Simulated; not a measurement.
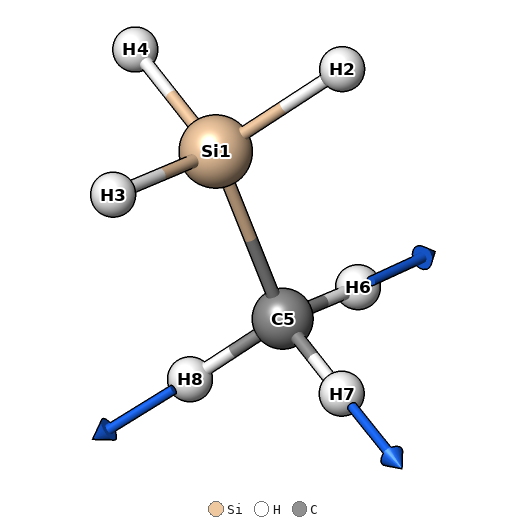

The arrows show one normal mode. Harmonic vibrations computed with RKS PBE0-D4/def2-TZVP at a stationary point of the same level.

> Describe the motion.

Mostly in-phase stretching of 3 C–H bonds.

> At what wavenumber does it lie?

3054 cm⁻¹; it is mode 16 of 18 counted from the lowest.

Time and hardware: the PBE0-D4/def2-TZVP vibrational analysis behind this (8 atoms in its input) took 13 s (wall time) on 8 threads of Arm Neoverse V1. The host was shared, so the time is rough. The program was a development build.
